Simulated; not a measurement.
Run report: GeH5Cl, nudged elastic band

The run: nudged elastic band of GeH5Cl. Method and program: RKS B3LYP-D4/def2-SVP.

It belongs to a series of runs on one base structure; here: band between the two ends. Figures and captions count atoms from 1; the log counts them from 0 in places.

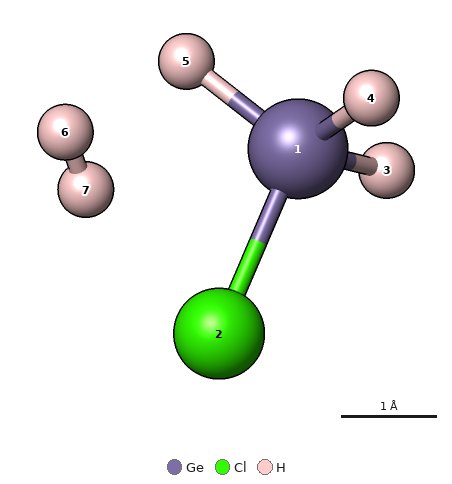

Figure 1. The structure as given in the input (ball-and-stick view, seen at a tilt; atoms are numbered from 1 in the order of the input). Sticks mark near contacts.

Input
```yaml
crystal:
  periodic: [false, false, false]
  atoms:
    - { symbol: Ge, position_ang: [0.488101, 0.0, -0.118763] }
    - { symbol: Cl, position_ang: [0.408462, 0.0, 2.064083] }
    - { symbol: H, position_ang: [1.973817, 0.0, -0.517205] }
    - { symbol: H, position_ang: [-0.224303, 1.270536, -0.609893] }
    - { symbol: H, position_ang: [-0.224303, -1.270536, -0.609893] }
    - { symbol: H, position_ang: [-3.167349, 0.0, 1.286433] }
    - { symbol: H, position_ang: [-2.505524, 0.0, 1.663239] }
basis:
  gaussian: { orbitals: def2-SVP }
hamiltonian:
  xc: b3lyp
  dispersion: d4
neb:
  order_check: false
  images: 5
  f_tol: 0.05
  max_iterations: 60
  spring: 20.0
  final_atoms:
    - { symbol: Ge, position_ang: [-0.3189044, 0.0, -0.55869219] }
    - { symbol: Cl, position_ang: [-0.37993808, 0.0, 3.46001623] }
    - { symbol: H, position_ang: [0.93779502, 0.0, 0.32454591] }
    - { symbol: H, position_ang: [-0.34883484, 1.259704, -1.4426449] }
    - { symbol: H, position_ang: [-0.34883484, -1.259704, -1.4426449] }
    - { symbol: H, position_ang: [-1.57552337, 0.0, 0.34126035] }
    - { symbol: H, position_ang: [-1.21685849, 0.0, 2.4761605] }
  initial_path:
    images:
      - { positions_ang: [[0.488101, 0.0, -0.118763], [0.408462, 0.0, 2.064083], [1.973817, 0.0, -0.517205], [-0.224303, 1.270536, -0.609893], [-0.224303, -1.270536, -0.609893], [-3.167349, 0.0, 1.286433], [-2.505524, 0.0, 1.663239]] }
      - { positions_ang: [[0.33202175, 0.0, -0.07204423], [0.24031506, 0.0, 2.2389824], [1.81695976, 0.0, -0.4876036], [-0.37824441, 1.268624, -0.58232419], [-0.37824441, -1.268624, -0.58232419], [-2.69831417, 0.0, 1.03261109], [-2.18559257, 0.0, 1.61070373]] }
      - { positions_ang: [[0.17594249, 0.0, -0.02532546], [0.07216811, 0.0, 2.41388181], [1.66010251, 0.0, -0.4580022], [-0.53218582, 1.266712, -0.55475539], [-0.53218582, -1.266712, -0.55475539], [-2.22927933, 0.0, 0.77878917], [-1.86566115, 0.0, 1.55816846]] }
      - { positions_ang: [[0.01986324, 0.0, 0.02139332], [-0.09597883, 0.0, 2.58878121], [1.50324527, 0.0, -0.4284008], [-0.68612723, 1.2648, -0.52718658], [-0.68612723, -1.2648, -0.52718658], [-1.7602445, 0.0, 0.52496726], [-1.54572972, 0.0, 1.50563318]] }
      - { positions_ang: [[-0.09305931, 0.0, -0.17196852], [-0.19063192, 0.0, 2.87919288], [1.31476185, 0.0, -0.17741856], [-0.57369643, 1.26310133, -0.83233936], [-0.57369643, -1.26310133, -0.83233936], [-1.69867079, 0.0, 0.46373162], [-1.43610598, 0.0, 1.82914229]] }
      - { positions_ang: [[-0.20598185, 0.0, -0.36533035], [-0.285285, 0.0, 3.16960456], [1.12627844, 0.0, 0.07356367], [-0.46126563, 1.26140267, -1.13749213], [-0.46126563, -1.26140267, -1.13749213], [-1.63709708, 0.0, 0.40249599], [-1.32648224, 0.0, 2.15265139]] }
      - { positions_ang: [[-0.3189044, 0.0, -0.55869219], [-0.37993808, 0.0, 3.46001623], [0.93779502, 0.0, 0.32454591], [-0.34883484, 1.259704, -1.4426449], [-0.34883484, -1.259704, -1.4426449], [-1.57552337, 0.0, 0.34126035], [-1.21685849, 0.0, 2.4761605]] }
```

Machine: 1 thread of Arm Neoverse V1, 24 GiB of memory available, shared host.

Command:
```bash
dft run input.yaml --threads 1 --pin off --max-ram 2048MiB --backend cpu --events-out ev --progress --plain --runs-dir out
```

Output
```
Engine: dft, aarch64-unknown-linux-gnu
Functional definition: B3LYP
  parameter a0 = 0.2
  parameter ax = 0.72
  parameter ac = 0.81
  exchange = (1 - a0 - ax)*slater_x + ax*b88_x + a0*exact_x
  correlation = (1 - ac)*vwn_rpa_c + ac*lyp_c
787 factors; integrals over basis functions are off by at most 3.6e-4 eV
mean field evaluation 1: about -69112.5823 eV, gradient 1.9e1 eV
mean field evaluation 2: about -69112.6911 eV, gradient 2.0e1 eV
mean field evaluation 4: about -69113.1860 eV, gradient 3.8e-1 eV
mean field evaluation 8: about -69113.1914 eV, gradient 1.7e-2 eV
mean field -69113.19138495 eV, -2539.8629367932 hartree, gradient 2.2e-5 eV, S^2 0.000000; 0 other end points of the search recorded, 0 dependent functions left out
the calculation of the forces begins
reference -69113.19162508 eV, -2539.8629456177 hartree; 27, 27 occupied and 48, 48 virtual orbitals, 787 factors
792 factors; integrals over basis functions are off by at most 1.1e-3 eV
mean field evaluation 16: about -69112.2250 eV, gradient 1.8e1 eV
mean field -69112.74284292 eV, -2539.8464531778 hartree, gradient 1.7e-5 eV, S^2 0.000000; 0 other end points of the search recorded, 0 dependent functions left out
[... from here on the field's lines of each further geometry are left out, up to the last ...]
NEB iter   1: max|band force component| = 4.154e0 eV/Å  barrier→ = 2.9864 eV  barrier← = 2.5106 eV  Δτ_max = 0.2000 Å  (172 SCF iters)
NEB iter   2: max|band force component| = 1.235e0 eV/Å  barrier→ = 1.9585 eV  barrier← = 1.4826 eV  Δτ_max = 0.1852 Å  (132 SCF iters)
NEB iter   3: max|band force component| = 7.583e-1 eV/Å  barrier→ = 1.7075 eV  barrier← = 1.2317 eV  Δτ_max = 0.0621 Å  (127 SCF iters)
NEB iter   4: max|band force component| = 9.447e-1 eV/Å  barrier→ = 1.7349 eV  barrier← = 1.2591 eV  CI = image 4  Δτ_max = 0.2000 Å  (123 SCF iters)
NEB iter   5: max|band force component| = 1.692e0 eV/Å  barrier→ = 2.2214 eV  barrier← = 1.7456 eV  CI = image 4  Δτ_max = 0.1025 Å  (130 SCF iters)
NEB iter   6: max|band force component| = 8.119e-1 eV/Å  barrier→ = 2.3158 eV  barrier← = 1.8400 eV  CI = image 4  Δτ_max = 0.0978 Å  (128 SCF iters)
NEB iter   7: max|band force component| = 4.256e-1 eV/Å  barrier→ = 2.2890 eV  barrier← = 1.8132 eV  CI = image 4  Δτ_max = 0.0409 Å  (126 SCF iters)
NEB iter   8: max|band force component| = 1.322e-1 eV/Å  barrier→ = 2.2664 eV  barrier← = 1.7905 eV  CI = image 4  Δτ_max = 0.0938 Å  (112 SCF iters)
NEB iter   9: max|band force component| = 9.486e-1 eV/Å  barrier→ = 2.2651 eV  barrier← = 1.7893 eV  CI = image 4  Δτ_max = 0.0473 Å  (112 SCF iters)
NEB iter  10: max|band force component| = 2.111e-1 eV/Å  barrier→ = 2.2649 eV  barrier← = 1.7891 eV  CI = image 4  Δτ_max = 0.0430 Å  (98 SCF iters)
NEB iter  11: max|band force component| = 7.493e-2 eV/Å  barrier→ = 2.2648 eV  barrier← = 1.7890 eV  CI = image 4  Δτ_max = 0.0044 Å  (101 SCF iters)
the calculation of the forces begins
reference -69112.39715747 eV, -2539.8337494717 hartree; 27, 27 occupied and 48, 48 virtual orbitals, 792 factors
788 factors; integrals over basis functions are off by at most 1.4e-3 eV
mean field evaluation 512: about -69110.9079 eV, gradient 1.2e0 eV
mean field -69110.90716032 eV, -2539.7789930864 hartree, gradient 1.9e-5 eV, S^2 0.000000; 1 other end points of the search recorded, 0 dependent functions left out
the calculation of the forces begins
reference -69110.90738578 eV, -2539.7790013720 hartree; 27, 27 occupied and 48, 48 virtual orbitals, 788 factors
NEB iter  12: max|band force component| = 3.717e-2 eV/Å  barrier→ = 2.2648 eV  barrier← = 1.7890 eV  CI = image 4  Δτ_max = 0.0000 Å  (221 SCF iters)
```

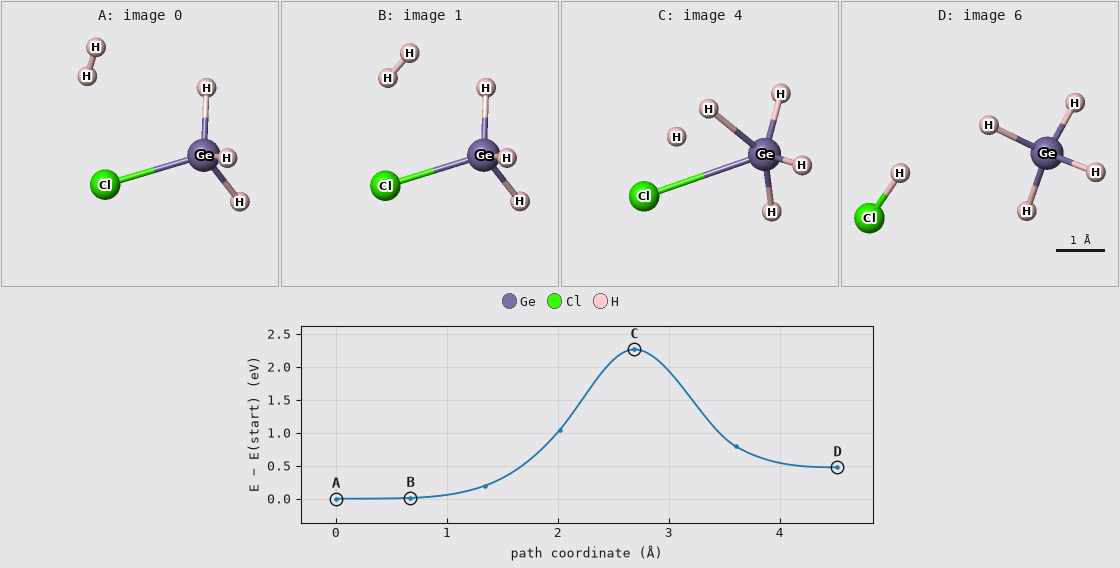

Figure 2. Images of the last band (counted from 0; ball-and-stick, seen at a tilt) above the energy along the path; the line is a cubic interpolation that uses the forces. The highest image is number 4, 2.265 eV above the start and 1.789 eV above the end (the climbing image); the end lies 0.476 eV above the start. The path is 4.52 Å long. The band converged in 12 iterations.

```
Total energy: -69111.08541831 eV, -2539.7855439468 hartree
Atom 0 at    -0.174559     0.000000    -0.119432 Å, force    -0.001179     0.000000     0.002207 eV/Å
Atom 1 at    -0.091269    -0.000000     2.587215 Å, force     0.001393    -0.000000     0.001114 eV/Å
Atom 2 at     1.344851    -0.000000     0.120422 Å, force    -0.001181     0.000000    -0.000186 eV/Å
Atom 3 at    -0.590176     1.300623    -0.830199 Å, force    -0.000090     0.000089    -0.000820 eV/Å
Atom 4 at    -0.590176    -1.300623    -0.830199 Å, force    -0.000090    -0.000089    -0.000820 eV/Å
Atom 5 at    -1.801490    -0.000000     0.697894 Å, force     0.003025     0.000000    -0.001631 eV/Å
Atom 6 at    -1.348280    -0.000000     1.532302 Å, force    -0.001878    -0.000000     0.000136 eV/Å
Dipole moment:    -0.101059     0.000000    -0.629609 e Å
this run last wrote the band of iteration 12 to [file]
```

The last band as extended XYZ (Å, eV, eV/Å)
```
7
Properties=species:S:1:pos:R:3:forces:R:3 image=0 energy=-69113.35000
Ge    0.4881    0.0000   -0.1188    0.0047   0.0000  -0.0195
Cl    0.4085    0.0000    2.0641   -0.0034   0.0000  -0.0088
H     1.9738    0.0000   -0.5172   -0.0058   0.0000   0.0072
H    -0.2243    1.2705   -0.6099    0.0020   0.0042   0.0105
H    -0.2243   -1.2705   -0.6099    0.0020  -0.0042   0.0105
H    -3.1673    0.0000    1.2864    0.0035   0.0000   0.0047
H    -2.5055    0.0000    1.6632   -0.0029   0.0000  -0.0045
7
Properties=species:S:1:pos:R:3:forces:R:3 image=1 energy=-69113.33811
Ge    0.3621    0.0000   -0.0286    0.0168   0.0000  -0.0034
Cl    0.4596    0.0000    2.1543    0.0153   0.0000  -0.0047
H     1.8145    0.0000   -0.5314    0.0141   0.0000  -0.0172
H    -0.3863    1.2705   -0.4623    0.0147   0.0014   0.0048
H    -0.3863   -1.2705   -0.4623    0.0147  -0.0014   0.0048
H    -2.8039    0.0000    0.9544   -0.0422   0.0000   0.0111
H    -2.3109    0.0000    1.5340   -0.0334   0.0000   0.0046
7
Properties=species:S:1:pos:R:3:forces:R:3 image=2 energy=-69113.15215
Ge    0.1981    0.0000    0.0118    0.1800   0.0000   0.0103
Cl    0.2902    0.0000    2.2119    0.1142   0.0000  -0.1065
H     1.6846    0.0000   -0.3394    0.1592   0.0000  -0.2197
H    -0.5234    1.2577   -0.5102    0.0846  -0.0017   0.1485
H    -0.5234   -1.2577   -0.5102    0.0846   0.0017   0.1485
H    -2.3886    0.0000    0.8239   -0.3126   0.0000   0.0185
H    -1.9884    0.0000    1.4704   -0.3102   0.0000   0.0003
7
Properties=species:S:1:pos:R:3:forces:R:3 image=3 energy=-69112.30832
Ge    0.0030    0.0000    0.0011    0.6180   0.0000   0.4045
Cl    0.1648    0.0000    2.3277    0.5157   0.0000  -0.7423
H     1.5120    0.0000   -0.0996    0.5587   0.0000  -0.4461
H    -0.6147    1.2595   -0.6717    0.0866  -0.1262   0.4666
H    -0.6147   -1.2595   -0.6717    0.0866   0.1262   0.4666
H    -2.0492    0.0000    0.8030   -0.7936   0.0000   0.1537
H    -1.6523    0.0000    1.4691   -1.0722   0.0000  -0.3031
7
Properties=species:S:1:pos:R:3:forces:R:3 image=4 energy=-69111.08519
Ge   -0.1746    0.0000   -0.1194   -0.0012   0.0000   0.0022
Cl   -0.0913    0.0000    2.5872    0.0014   0.0000   0.0011
H     1.3449    0.0000    0.1204   -0.0012   0.0000  -0.0002
H    -0.5902    1.3006   -0.8302   -0.0001   0.0001  -0.0008
H    -0.5902   -1.3006   -0.8302   -0.0001  -0.0001  -0.0008
H    -1.8015    0.0000    0.6979    0.0030   0.0000  -0.0016
H    -1.3483    0.0000    1.5323   -0.0019   0.0000   0.0001
7
Properties=species:S:1:pos:R:3:forces:R:3 image=5 energy=-69112.55632
Ge   -0.3034    0.0000   -0.3491   -0.1602   0.0000  -0.3114
Cl   -0.3295    0.0000    2.9713   -0.1546   0.0000   0.4325
H     1.0896    0.0000    0.3098   -0.3121   0.0000   0.1325
H    -0.4785    1.3032   -1.1347    0.0666  -0.0020  -0.3337
H    -0.4785   -1.3032   -1.1347    0.0666   0.0020  -0.3337
H    -1.5892    0.0000    0.5403    0.2381   0.0000  -0.0976
H    -1.1615    0.0000    1.9552    0.2555   0.0000   0.5113
7
Properties=species:S:1:pos:R:3:forces:R:3 image=6 energy=-69112.87418
Ge   -0.3189    0.0000   -0.5587    0.0002   0.0000  -0.0018
Cl   -0.3799    0.0000    3.4600   -0.0145   0.0000  -0.0138
H     0.9378    0.0000    0.3245    0.0024   0.0000  -0.0013
H    -0.3488    1.2597   -1.4426   -0.0017  -0.0005   0.0022
H    -0.3488   -1.2597   -1.4426   -0.0017   0.0005   0.0022
H    -1.5755    0.0000    0.3413    0.0022   0.0000  -0.0023
H    -1.2169    0.0000    2.4762    0.0130   0.0000   0.0148
```

Summary

| quantity | value |
| --- | --- |
| outcome | converged |
| barrier, forward | 2.265 eV |
| barrier, backward | 1.789 eV |
| wall time | 2.5 min |
| peak memory | 0.17 GiB |

The order of the saddle point was not checked.
